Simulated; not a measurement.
**CH6NPSi (SMILES P[SiH]1CN1): density, localisation and related maps**

Input

```
crystal:
  periodic: [false, false, false]
  atoms:
    - { symbol: P, position_ang: [-1.8988, 0.9775, -0.1463] }
    - { symbol: Si, position_ang: [0.0203, 0.5796, 0.6634] }
    - { symbol: C, position_ang: [0.6349, -1.1247, 0.4331] }
    - { symbol: "N", position_ang: [0.8845, -0.173, -0.6376] }
    - { symbol: H, position_ang: [-2.71283, 0.64354, 0.94045] }
    - { symbol: H, position_ang: [-1.9605, 2.3843, 0.08885] }
    - { symbol: H, position_ang: [0.9597, 1.7057, 0.9878] }
    - { symbol: H, position_ang: [1.5925, -1.372, 1.0004] }
    - { symbol: H, position_ang: [-0.0657, -1.8905, 0.3679] }
    - { symbol: H, position_ang: [1.7628, 0.1806, -0.6776] }
basis:
  gaussian: { orbitals: def2-SVP }
hamiltonian:
  xc: revpbe
  dispersion: d4
relax:
  f_tol: 0.015
  max_steps: 40
output:
  orbitals: {}
```

Run with:

```sh
dft run input.yaml --threads 1 --pin off --max-ram 2048MiB --backend cpu --events-out ev --progress --plain --runs-dir out
```

The fields are those of the relaxed geometry.

Computed with an electronic-structure code, RKS revPBE-D4/def2-SVP.

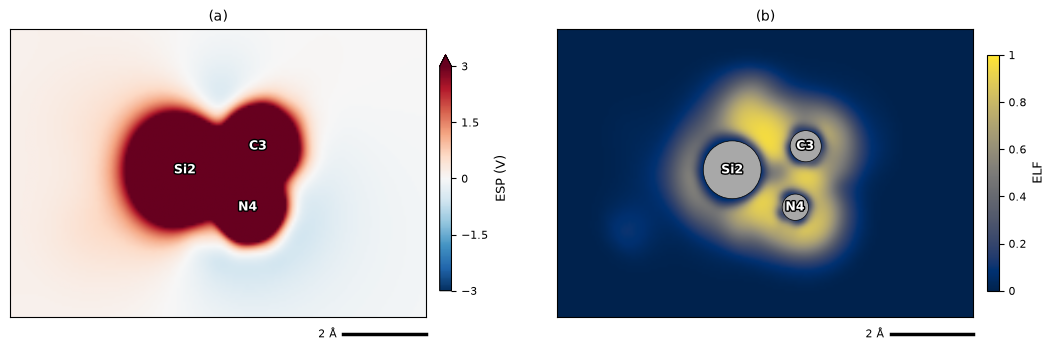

Figure 1. (a) molecular electrostatic potential; (b) electron localisation function on the plane of atoms Si2, C3 and N4. Grey discs cover the atomic cores in the ELF map.

> Interpret the plot.

The section cuts through Si, C and N sites. C–N (1.50 Å): the ELF peaks at about 0.90 between the atoms; a shared electron pair. Si–N (1.78 Å): the ELF peaks at about 0.85 between the atoms (a shared but strongly polarised pair). C–Si (1.87 Å): the ELF peaks at about 0.85 between the atoms (a shared electron pair). In this plane, outside the dense part of the molecule, the potential is most negative (−0.6 V) near H10, which lies off the plane.

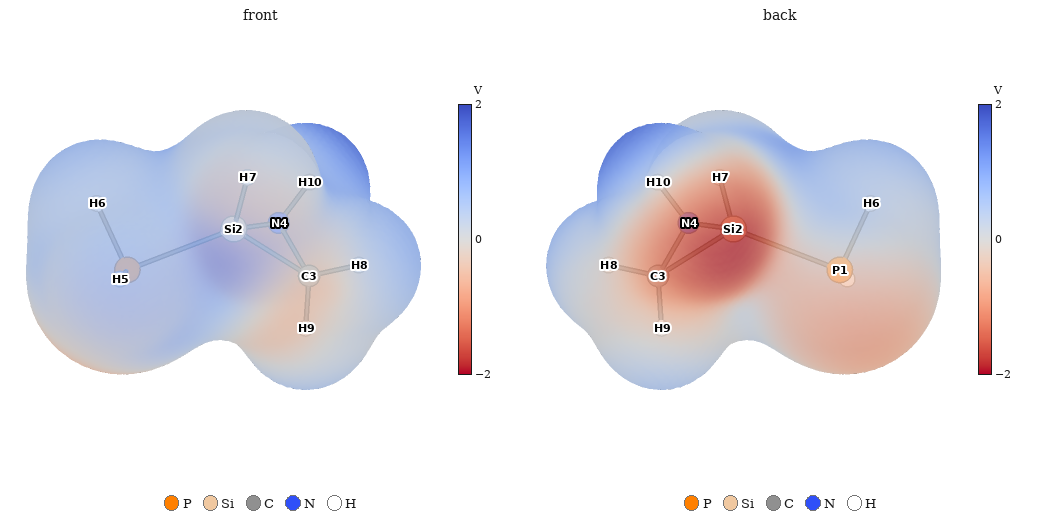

Figure 2. The molecular electrostatic potential painted on the density surface at 0.002 e/bohr³, seen from the front and from behind; the colour scale runs from red (negative) to blue (positive).

> Where is the surface potential most negative and most positive?

The most negative region (about −1.8 V) lies over N4, the most positive (about +1.4 V) over H10. N4 is a likely acceptor of a hydrogen bond.

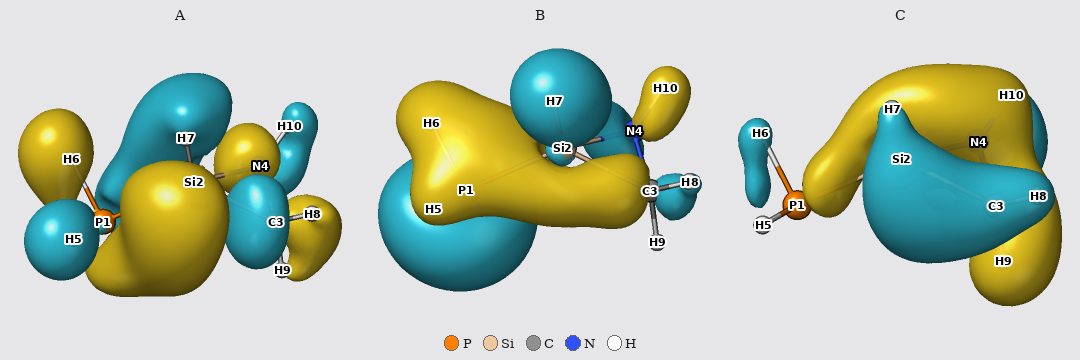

Figure 3. Three frontier orbitals at ±0.08 Å⁻³ᐟ² (yellow and cyan are the two phases), in no order.

> Which picture is the HOMO−1, the HOMO and the LUMO?

B is the HOMO−1 (−6.52 eV). By Hirshfeld shares it lies mainly on P1 (about 60 %), Si2 (about 15 %) and H7 (about 10 %). C is the HOMO (−5.22 eV). By Hirshfeld shares it lies mainly on N4 (about 50 %), Si2 (about 20 %) and C3 (about 15 %). A is the LUMO (−0.79 eV). It lies mainly on Si2 (about 40 %), P1 (about 20 %), C3 (about 10 %), N4 (about 10 %), H6 (about 5 %) and H5 (about 5 %).

> What is the HOMO–LUMO gap?

4.43 eV between the orbital energies.

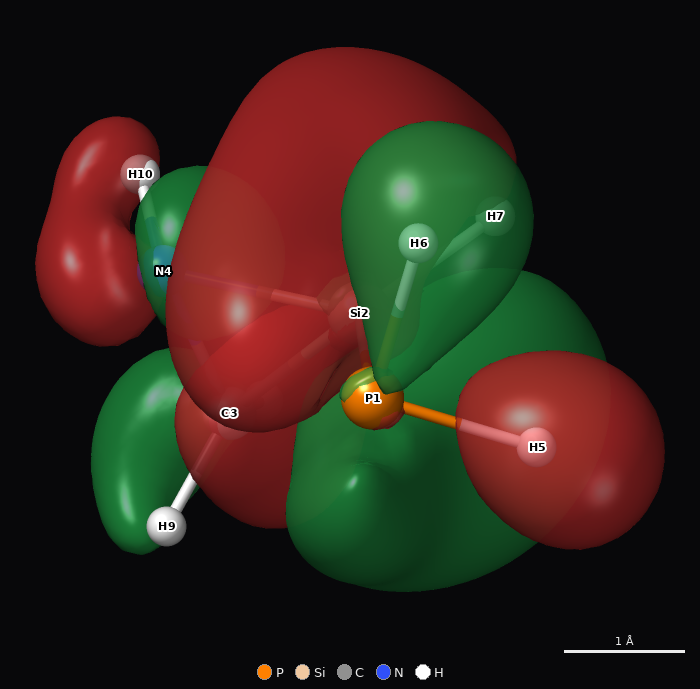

Figure 4. The LUMO at ±0.08 Å⁻³ᐟ² (green and red are the two phases), seen at an oblique angle.

> Describe this orbital and give its energy.

By Hirshfeld shares it lies mainly on Si2 (about 40 %), P1 (about 20 %), C3 (about 10 %), N4 (about 10 %), H6 (about 5 %) and H5 (about 5 %). Its energy is −0.79 eV.

The revPBE-D4/def2-SVP relaxation behind this (10 atoms in its input) needed 52 s of wall time on one thread of Arm Neoverse V1, with a peak memory of 0.15 GiB. The host was shared, and the program was a development build.
